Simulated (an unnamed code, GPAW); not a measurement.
# Sr3SiS (model structure): optical spectrum from first principles

Aim: the dielectric function of Sr3SiS (model structure), and the optical constants that follow from it. The structure is a model built here, which may or may not match a known phase. It was built so: All O replaced by S and Sn replaced by Si in the Pm-3m structure of Sr3SnO. The cell is first relaxed with the unnamed code.

Main program and level: GPAW 26.7.0; DFT, revPBE, plane-wave PAW (GPAW data sets), scalar-relativistic, RPA, optical limit.

### Step 1. Set-up

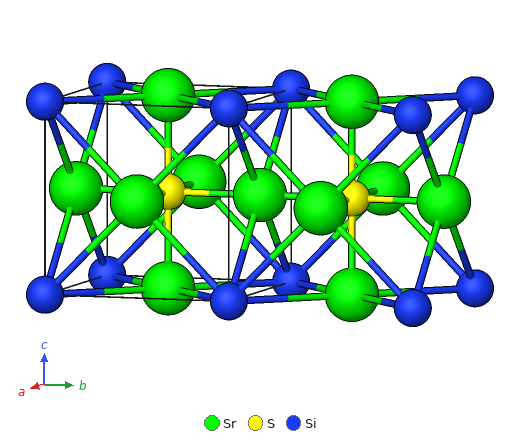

Start, viewed slightly off an axis; strontium green, sulfur yellow, silicon blue. 1×2×1 cells are drawn. Some periodic images of atoms are drawn too.

Structure file:

```cif
data_structure
_symmetry_space_group_name_H-M 'Pm-3m'
_symmetry_Int_Tables_number 221
_cell_length_a 5.1842
_cell_length_b 5.1842
_cell_length_c 5.1842
_cell_angle_alpha 90.000
_cell_angle_beta 90.000
_cell_angle_gamma 90.000
_cell_volume 139.33
loop_
_atom_site_label
_atom_site_type_symbol
_atom_site_symmetry_multiplicity
_atom_site_Wyckoff_symbol
_atom_site_fract_x
_atom_site_fract_y
_atom_site_fract_z
_atom_site_occupancy
Sr1 Sr 3 c 0.50000 0.50000 0.00000 1
S1 S 1 b 0.50000 0.50000 0.50000 1
Si1 Si 1 a 0.00000 0.00000 0.00000 1
```

### Step 2. Relaxation

Spectra hang on bond lengths, so the cell is first brought to its minimum.

This step: DFT, revPBE, plane-wave PAW, default files, scalar-relativistic, relaxation (unnamed code).

input.yaml reads:

```yaml
crystal:
  lattice:
    - [5.18416203, 0.0, 0.0]
    - [0.0, 5.18416203, 0.0]
    - [0.0, 0.0, 5.18416203]
  atoms:
    - { symbol: Sr, position: [0.5, 0.5, 0.0] }
    - { symbol: Sr, position: [0.5, 0.0, 0.5] }
    - { symbol: Sr, position: [0.0, 0.5, 0.5] }
    - { symbol: S, position: [0.5, 0.5, 0.5] }
    - { symbol: Si, position: [0.0, 0.0, 0.0] }
kpoints:
  mp_grid: { grid: [5, 5, 5] }
scf:
  occupations: { method: fermi_dirac, width: 0.05 }
hamiltonian:
  xc: revpbe
output:
  forces: true
  stress: true
relax:
  f_tol: 0.02
  max_steps: 50
  cell: {}
```

The run is started by

```sh
$ dft run input.yaml --threads 1 --pin off --max-ram 4096MiB --backend cpu --events-out ev --progress --plain --runs-dir out
```

Numbers of over 12 decimals in the logs are rounded to 6 here.

What it wrote:

```text
Engine: dft, aarch64-unknown-linux-gnu
Pseudopotentials: kind: paw
Pseudopotential: Sr, paw, valence charge 10, recommended cutoff 420 eV (normal), Sr.paw
Pseudopotential: S, paw, valence charge 6, recommended cutoff 420 eV (normal), S.paw
Pseudopotential: Si, paw, valence charge 4, recommended cutoff 420 eV (normal), Si.paw
Functional definition: revPBE
  parameter kappa = 1.245
  parameter beta = 0.066725
  exchange = pbe_x(kappa = kappa, mu = beta*pi^2/3)
  correlation = pbe_c(beta = beta)
Crystal: 5 atoms, lattice volume = 139.327 Å³
Basis set: ecut = 420 eV, 2777 PW (Γ), exchange–correlation on 72×72×72 points (8 copies of the dense FFT grid, shifted against one another)
Bands: 25, of which v1, the nominal top of the filled ones, is band 20 counted from 1 (19 counted from 0)
Symmetry: 48 space group operations
Space group: Pm-3m (ITA 221), of the structure as read, at distance tolerance 5.2e-5 Å
k-points: 10 of 125
Non-local potential: Sr, projectors of the file, l = 0: 3, l = 1: 2, l = 2: 2
Non-local potential: S, projectors of the file, l = 0: 2, l = 1: 2, l = 2: 2
Non-local potential: Si, projectors of the file, l = 0: 2, l = 1: 2, l = 2: 2
PAW form: soft (Blöchl's): semilocal exchange-correlation on the pseudo side does not see the compensation charge
PAW frozen core: Sr, regenerated for the run's functional, and the local potential with it (the file was generated under x = pbe(κ = 0.804, μ = 0.219515), c = pbe(β = 0.066725))
PAW frozen core: S, regenerated for the run's functional, and the local potential with it (the file was generated under x = pbe(κ = 0.804, μ = 0.219515), c = pbe(β = 0.066725))
PAW frozen core: Si, regenerated for the run's functional, and the local potential with it (the file was generated under x = pbe(κ = 0.804, μ = 0.219515), c = pbe(β = 0.066725))
PAW one-centre angular grid: Sr, 110 points (default); XC on 64 Gauss nodes
PAW one-centre angular grid: S, 110 points (default); XC on 64 Gauss nodes
PAW one-centre angular grid: Si, 110 points (default); XC on 64 Gauss nodes
Initial density: superposition of atomic densities (neutral atoms: chi_scale 0, normalization atom), corrected by the library's trained network
Initial wavefunctions: pseudopotential atomic-orbital guess
Functional: x = revpbe(κ = 1.245, μ = 0.219515), c = pbe(β = 0.066725)
SCF iter   1: F=—  HF=-12192.217916 eV  |F-HF|=—  |Δ(HF+E_count)|=         —  Δρ=4.52e-3  dr2=1.16e-1  ethr=1.77e-3  ⟨swp⟩=10.8  Hψ=3642  notcnv=0  defer=2
automatic band count: the SCF goes on with 30 bands, as 25 were too few: the levels above may hold too much charge
preconditioner: auto → Kerker (q_TF=auto, 2.216 Å⁻¹)  [metal: Δε(μ)=0.070 eV  Ē_g=6.099 eV  σ=0.050 eV  W_gap=0.31  n_scr=26 (ndim 8)  ℏωp=11.8 eV  f_vac=0.000  D(μ)=0.64/eV (n_scr^D=0)]
SCF iter   2: F=—  HF=-12192.194017 eV  |F-HF|=—  |Δ(HF+E_count)|=   2.39e-2  Δρ=2.48e-3  dr2=3.97e-2  ethr=2.89e-4  ⟨swp⟩=1.9  Hψ=398  notcnv=0  defer=7
SCF iter   3: F=—  HF=-12192.182740 eV  |F-HF|=—  |Δ(HF+E_count)|=   1.13e-2  Δρ=8.84e-4  dr2=4.36e-3  ethr=9.94e-5  ⟨swp⟩=2.3  Hψ=418  notcnv=0  defer=10
SCF iter   4: F=—  HF=-12192.181656 eV  |F-HF|=—  |Δ(HF+E_count)|=   1.08e-3  Δρ=3.06e-4  dr2=2.15e-4  ethr=1.09e-5  ⟨swp⟩=2.5  Hψ=408  notcnv=0  defer=10
SCF iter   5: F=—  HF=-12192.181642 eV  |F-HF|=—  |Δ(HF+E_count)|=   1.38e-5  Δρ=6.56e-5  dr2=8.65e-6  ethr=5.36e-7  ⟨swp⟩=2.4  Hψ=435  notcnv=0  defer=10
SCF iter   6: F=—  HF=-12192.181912 eV  |F-HF|=—  |Δ(HF+E_count)|=   2.70e-4  Δρ=1.65e-5  dr2=5.31e-7  ethr=2.16e-8  ⟨swp⟩=2.0  Hψ=462  notcnv=0  defer=12
SCF iter   7: F=-12192.181913 eV  HF=-12192.181913 eV  |F-HF|=2.90e-8  |Δ(HF+E_count)|=   1.61e-7  Δρ=6.29e-6  dr2=7.78e-8  ethr=2.50e-10  ⟨swp⟩=5.0  Hψ=1005  notcnv=0
SCF 1 converged in 7 iterations: F = -12192.181913 eV  dr2 = 7.78e-8
  greatest PAW one-centre occupation: 0.987 electrons in one spin orbital (limit 2), on the Sr atom at site 2 (counted from 0), in its partial waves of l = 0
relax step   1: F+E_penalty+E_count = -12192.18191262 eV  Δ(F+E_penalty+E_count) = +0.000e0 eV  max|allowed force component| = 2.643e-30 eV/Å  Δτ_max = 0.0000 Å  P = +13.293 GPa  Ω = 139.327 Å³  (7 SCF iters, dr2 threshold 1.00e-7 eV, accepted)
Crystal: 5 atoms, lattice volume = 160.713 Å³
Basis set: ecut = 420 eV, 3119 PW (Γ), exchange–correlation on 72×72×72 points (8 copies of the dense FFT grid, shifted against one another)
Bands: 30, of which v1, the nominal top of the filled ones, is band 20 counted from 1 (19 counted from 0)
Initial density: handed on by an earlier stage of this run
Initial wavefunctions: those handed on with the density
iter 1 solved again at ethr=2.94e-4 eV; its pass at ethr=3.10e-3 eV (dr2=1.18e-1 eV) is discarded
SCF iter   1: F=—  HF=-12193.309331 eV  |F-HF|=—  |Δ(HF+E_count)|=         —  Δρ=4.55e-3  dr2=1.15e-1  ethr=2.94e-4  ⟨swp⟩=2.1  Hψ=1876  notcnv=0
preconditioner: auto → Resta (q_TF=auto, 2.164 Å⁻¹)  ε∞=4.6  [insulator: Δε(μ)=0.229 eV  Ē_g=5.791 eV  σ=0.050 eV  W_gap=0.81  n_scr=26 (ndim 8)  ℏωp=11.0 eV  f_vac=0.000  D(μ)=0.22/eV (n_scr^D=0)  ε∞_Penn≈4.6]
SCF iter   2: F=—  HF=-12193.286059 eV  |F-HF|=—  |Δ(HF+E_count)|=   2.33e-2  Δρ=1.82e-3  dr2=1.37e-2  ethr=2.87e-4  ⟨swp⟩=2.7  Hψ=468  notcnv=0
preconditioner: auto → Kerker (q_TF=auto, 2.164 Å⁻¹)  [metal: Δε(μ)=0.094 eV  Ē_g=5.798 eV  σ=0.050 eV  W_gap=0.43  n_scr=26 (ndim 8)  ℏωp=11.0 eV  f_vac=0.000  D(μ)=0.51/eV (n_scr^D=0)]
SCF iter   3: F=—  HF=-12193.285877 eV  |F-HF|=—  |Δ(HF+E_count)|=   1.82e-4  Δρ=9.76e-4  dr2=3.08e-3  ethr=3.43e-5  ⟨swp⟩=2.1  Hψ=423  notcnv=0  defer=1
SCF iter   4: F=—  HF=-12193.286742 eV  |F-HF|=—  |Δ(HF+E_count)|=   8.66e-4  Δρ=1.87e-4  dr2=1.05e-4  ethr=7.69e-6  ⟨swp⟩=2.9  Hψ=469  notcnv=0  defer=2
SCF iter   5: F=—  HF=-12193.287144 eV  |F-HF|=—  |Δ(HF+E_count)|=   4.01e-4  Δρ=5.05e-5  dr2=6.01e-6  ethr=2.64e-7  ⟨swp⟩=2.9  Hψ=504  notcnv=0  defer=2
SCF iter   6: F=—  HF=-12193.287147 eV  |F-HF|=—  |Δ(HF+E_count)|=   3.71e-6  Δρ=1.65e-5  dr2=8.50e-7  ethr=1.50e-8  ⟨swp⟩=2.1  Hψ=371  notcnv=0  defer=2
SCF iter   7: F=-12193.287148 eV  HF=-12193.287148 eV  |F-HF|=1.79e-8  |Δ(HF+E_count)|=   4.09e-7  Δρ=3.72e-6  dr2=3.07e-8  ethr=1.25e-9  ⟨swp⟩=4.3  Hψ=930  notcnv=0
SCF 2 converged in 7 iterations: F = -12193.287148 eV  dr2 = 3.07e-8
relax step   2: F+E_penalty+E_count = -12193.28714766 eV  Δ(F+E_penalty+E_count) = -1.105e0 eV  max|allowed force component| = 6.416e-30 eV/Å  Δτ_max = 0.0000 Å  P = +4.280 GPa  Ω = 160.713 Å³  energy of the carried Pulay correction = -8.820e-4 eV  (7 SCF iters, dr2 threshold 5.00e-7 eV, accepted)
Crystal: 5 atoms, lattice volume = 173.316 Å³
Basis set: ecut = 420 eV, 3407 PW (Γ), exchange–correlation on 72×72×72 points (8 copies of the dense FFT grid, shifted against one another)
iter 1 solved again at ethr=5.02e-5 eV; its pass at ethr=3.10e-3 eV (dr2=2.01e-2 eV) is discarded
SCF iter   1: F=—  HF=-12193.494652 eV  |F-HF|=—  |Δ(HF+E_count)|=         —  Δρ=1.87e-3  dr2=1.95e-2  ethr=5.02e-5  ⟨swp⟩=1.5  Hψ=1807  notcnv=0
preconditioner: auto → Resta (q_TF=auto, 2.137 Å⁻¹)  ε∞=4.5  [insulator: Δε(μ)=0.166 eV  Ē_g=5.619 eV  σ=0.050 eV  W_gap=0.68  n_scr=26 (ndim 8)  ℏωp=10.6 eV  f_vac=0.000  D(μ)=0.26/eV (n_scr^D=0)  ε∞_Penn≈4.5]
SCF iter   2: F=—  HF=-12193.491593 eV  |F-HF|=—  |Δ(HF+E_count)|=   3.06e-3  Δρ=8.42e-4  dr2=2.42e-3  ethr=4.87e-5  ⟨swp⟩=2.0  Hψ=330  notcnv=0
SCF iter   3: F=—  HF=-12193.492020 eV  |F-HF|=—  |Δ(HF+E_count)|=   4.27e-4  Δρ=4.33e-4  dr2=5.38e-4  ethr=6.06e-6  ⟨swp⟩=2.1  Hψ=364  notcnv=0
SCF iter   4: F=—  HF=-12193.492353 eV  |F-HF|=—  |Δ(HF+E_count)|=   3.33e-4  Δρ=7.07e-5  dr2=1.62e-5  ethr=1.34e-6  ⟨swp⟩=3.0  Hψ=507  notcnv=0
SCF iter   5: F=—  HF=-12193.492817 eV  |F-HF|=—  |Δ(HF+E_count)|=   4.64e-4  Δρ=2.04e-5  dr2=9.37e-7  ethr=4.04e-8  ⟨swp⟩=2.0  Hψ=476  notcnv=0
SCF iter   6: F=-12193.492817 eV  HF=-12193.492817 eV  |F-HF|=3.05e-8  |Δ(HF+E_count)|=   1.70e-7  Δρ=4.71e-6  dr2=4.53e-8  ethr=1.25e-9  ⟨swp⟩=5.0  Hψ=974  notcnv=0
SCF 3 converged in 6 iterations: F = -12193.492817 eV  dr2 = 4.53e-8
relax step   3: F+E_penalty+E_count = -12193.49281744 eV  Δ(F+E_penalty+E_count) = -2.057e-1 eV  max|allowed force component| = 2.196e-30 eV/Å  Δτ_max = 0.0000 Å  P = +1.165 GPa  Ω = 173.316 Å³  energy of the carried Pulay correction = -1.346e-3 eV  (6 SCF iters, dr2 threshold 5.00e-7 eV, accepted)
[...]
relax step   4: F+E_penalty+E_count = -12193.51447005 eV  Δ(F+E_penalty+E_count) = -2.165e-2 eV  max|allowed force component| = 4.930e-31 eV/Å  Δτ_max = 0.0000 Å  P = +0.197 GPa  Ω = 178.548 Å³  energy of the carried Pulay correction = -1.528e-3 eV  (5 SCF iters, dr2 threshold 5.00e-7 eV, accepted)
[...]
relax step   5: F+E_penalty+E_count = -12193.51514277 eV  Δ(F+E_penalty+E_count) = -6.727e-4 eV  max|allowed force component| = 8.710e-30 eV/Å  Δτ_max = 0.0000 Å  P = -0.002 GPa  Ω = 179.720 Å³  energy of the carried Pulay correction = -1.567e-3 eV  (4 SCF iters, dr2 threshold 9.72e-8 eV, accepted)
Basis set: ecut = 420 eV, 3431 PW (Γ), exchange–correlation on 80×80×80 points (8 copies of the dense FFT grid, shifted against one another)
Initial wavefunctions: pseudopotential atomic-orbital guess (no wavefunctions were taken with the density)
iter 1 solved again at ethr=3.92e-7 eV; its pass at ethr=3.10e-3 eV (dr2=1.57e-4 eV) is discarded
SCF iter   1: F=—  HF=-12193.518773 eV  |F-HF|=—  |Δ(HF+E_count)|=         —  Δρ=1.28e-4  dr2=3.68e-6  ethr=3.92e-7  ⟨swp⟩=3.8  Hψ=2780  notcnv=0
preconditioner: auto → Resta (q_TF=auto, 2.124 Å⁻¹)  ε∞=4.5  [insulator: Δε(μ)=0.184 eV  Ē_g=5.521 eV  σ=0.050 eV  W_gap=0.62  n_scr=26 (ndim 8)  ℏωp=10.4 eV  f_vac=0.000  D(μ)=0.34/eV (n_scr^D=0)  ε∞_Penn≈4.5]
SCF iter   2: F=—  HF=-12193.518914 eV  |F-HF|=—  |Δ(HF+E_count)|=   1.41e-4  Δρ=6.75e-5  dr2=9.27e-7  ethr=9.19e-9  ⟨swp⟩=2.0  Hψ=480  notcnv=0
SCF iter   3: F=—  HF=-12193.518931 eV  |F-HF|=—  |Δ(HF+E_count)|=   1.62e-5  Δρ=6.20e-6  dr2=4.45e-8  ethr=2.32e-9  ⟨swp⟩=2.0  Hψ=506  notcnv=0
SCF iter   4: F=—  HF=-12193.518931 eV  |F-HF|=—  |Δ(HF+E_count)|=   1.27e-7  Δρ=1.34e-6  dr2=1.92e-9  ethr=1.11e-10  ⟨swp⟩=2.0  Hψ=371  notcnv=0
SCF iter   5: F=—  HF=-12193.518931 eV  |F-HF|=—  |Δ(HF+E_count)|=   4.40e-9  Δρ=2.79e-7  dr2=2.54e-10  ethr=4.80e-12  ⟨swp⟩=2.0  Hψ=487  notcnv=0
SCF iter   6: F=-12193.518931 eV  HF=-12193.518931 eV  |F-HF|=9.09e-12  |Δ(HF+E_count)|=  1.31e-10  Δρ=7.66e-8  dr2=1.68e-11  ethr=1.00e-12  ⟨swp⟩=5.1  Hψ=1023  notcnv=0
SCF 6 converged in 6 iterations: F = -12193.518931 eV  dr2 = 1.68e-11
relax step   6: F+E_penalty+E_count = -12193.51893065 eV  Δ(F+E_penalty+E_count) = -3.788e-3 eV  max|allowed force component| = 3.103e-30 eV/Å  Δτ_max = 0.0000 Å  P = +0.022 GPa  Ω = 179.720 Å³  stress off target by 2.24e-2 GPa  SCF on the basis re-selected at this cell (its energy is not comparable with the rows above)  (6 SCF iters)
basis re-selected at this cell: Δ(F+E_penalty+E_count) = -3.788e-3 eV, ΔP = +0.024 GPa vs the last step (what re-selecting the basis moved, of the pressure what is left beyond the Pulay correction that the steps carried, after the strain that the cell walked since its last selection, with what the two solves' SCF thresholds leave and, on support functions, any second-order correction that the steps lacked; it is no measure of the basis error at this ecutwfc). The dense FFT grid was sized anew with the basis: this SCF ran on 40×40×40 points, the steps before it on 36×36×36, so part of this shift can come from that change (see relax.cell in the input reference). [rest of the remark cut]
SCF converged after 6 iterations
Free energy (F): -12193.518931 eV
Harris-Foulkes:  -12193.518931 eV  (|F-HF|=9.09e-12)
Internal energy: -12193.516092 eV  (E = F + TS)
E sigma→0 (E₀):  -12193.517511 eV
Entropy (-TS):   -0.002839 eV (-0.568 meV/atom)
Fermi energy:    6.409221 eV
--- Per-component energies (eV) ---
  E_band       = -372.035744
  E_kinetic    = 877.912392
  E_local      = -2538.343257  (includes V_loc(G=0)·N_el)
  E_nonlocal   = 655.923779
  E_hartree    = 688.198697
  E_xc         = -671.529017
  E_vxc        = -617.352918  (∫ρ·V_xc dr)
  E_paw        = -9213.835880  (= ΣΔE_a)
  E_vpaw       = -126.573149  (= ΣTr[D̂ρ^β])
  E_aug_tail   = 0.000005  (compensation charges beyond the density's cutoff)
  E_ewald      = -1991.652373
  E_core_change = -0.190438  (= ΣΔE_core)
  E_smearing   = -0.002839  (= −TS)
  E_closure    = 0.000000  (closes the sum)
  Σ components = -12193.518931   (vs F -12193.518931, Δ=0.00e0)
--- Forces (eV/Å), atoms counted from 1 ---
  atom   1  Sr    -0.00000000    -0.00000000     0.00000000
  atom   2  Sr     0.00000000    -0.00000000     0.00000000
  atom   3  Sr    -0.00000000     0.00000000    -0.00000000
  atom   4  S      0.00000000     0.00000000     0.00000000
  atom   5  Si     0.00000000     0.00000000     0.00000000
  max |Σ_I F_I| component: 3.50e-30 eV/Å
--- Stress (GPa, compression-positive) ---
        0.022438      -0.000000      -0.000000
       -0.000000       0.022438      -0.000000
       -0.000000      -0.000000       0.022438
  P = ⅓ Tr σ = 0.0224 GPa (0.224 kbar)
--- Relaxed structure (5 steps of the walk, 5 accepted, 1 SCFs on fresh bases) ---
  F+E_penalty+E_count = -12193.51893065 eV   max|allowed force component| = 3.103e-30 eV/Å   (the final SCF, on the basis selected at the relaxed cell)
  cell:  # Å, volume = 179.7200 Å³
    - [5.643287, 0, 0]
    - [0, 5.643287, 0.0]
    - [0, 0.0, 5.643287]
  atoms:
    - { symbol: Sr, position: [0.500000, 0.500000, 0] }
    - { symbol: Sr, position: [0.500000, 0, 0.500000] }
    - { symbol: Sr, position: [0, 0.500000, 0.500000] }
    - { symbol: S, position: [0.500000, 0.500000, 0.500000] }
    - { symbol: Si, position: [0, 0, 0] }
```

The job ended after 17 s (1 thread of Arm Neoverse V1, shared host; peak memory 0.45 GiB).

Step by step:

| step | energy less that of the first step (eV) | largest force component (eV/Å) | pressure (GPa) | volume (Å³) |
| --- | --- | --- | --- | --- |
| 1 | 0.0000 | 0.0000 | 13.29 | 139.33 |
| 2 | -1.1052 | 0.0000 | 4.28 | 160.71 |
| 3 | -1.3109 | 0.0000 | 1.16 | 173.32 |
| 4 | -1.3326 | 0.0000 | 0.20 | 178.55 |
| 5 | -1.3332 | 0.0000 | 0.00 | 179.72 |
| 6* | -1.3370 | 0.0000 | 0.02 | 179.72 |

Relaxation steps marked * repeat the geometry before them on a plane-wave basis chosen anew for their cell, so energy and pressure can jump there.

The run keeps the 48 symmetry operations that it works with, so distortions that break them were not tested.

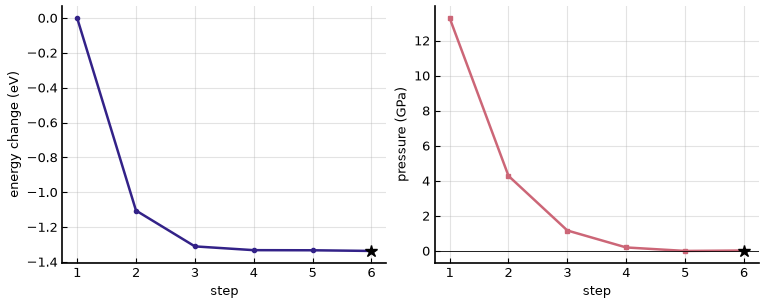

Energy and pressure along the relaxation. Stars mark steps on a basis chosen anew.

| conventional cell, symmetrised | before | after | change |
| --- | --- | --- | --- |
| a (Å) | 5.184 | 5.643 | +8.9 % |
| b (Å) | 5.184 | 5.643 | +8.9 % |
| c (Å) | 5.184 | 5.643 | +8.9 % |
| volume (Å³/atom) | 27.87 | 35.94 | +29.0 % |

Final coordinates:

```cif
data_structure
_symmetry_space_group_name_H-M 'P 1'
_symmetry_Int_Tables_number 1
_cell_length_a 5.6433
_cell_length_b 5.6433
_cell_length_c 5.6433
_cell_angle_alpha 90.000
_cell_angle_beta 90.000
_cell_angle_gamma 90.000
_cell_volume 179.72
loop_
_atom_site_label
_atom_site_type_symbol
_atom_site_fract_x
_atom_site_fract_y
_atom_site_fract_z
_atom_site_occupancy
Sr1 Sr 0.50000 0.50000 0.00000 1
Sr2 Sr 0.50000 0.00000 0.50000 1
Sr3 Sr 0.00000 0.50000 0.50000 1
S4 S 0.50000 0.50000 0.50000 1
Si5 Si 0.00000 0.00000 0.00000 1
```

The relaxation ends with a pressure of 0.02 GPa.

[end of part 1 of 3]

[Machine, clock and banner lines and Python warnings are left out of the logs.]

[Logs are printed without paths, hosts, clocks, repeated set-up lines and the standing remarks that a program may print on its own settings, such as how far it seeks lower states.]

[Hosts, paths, dates, database ids (printed as entryN), source tags and the programs' standing remarks are cut or masked in the printed files.]
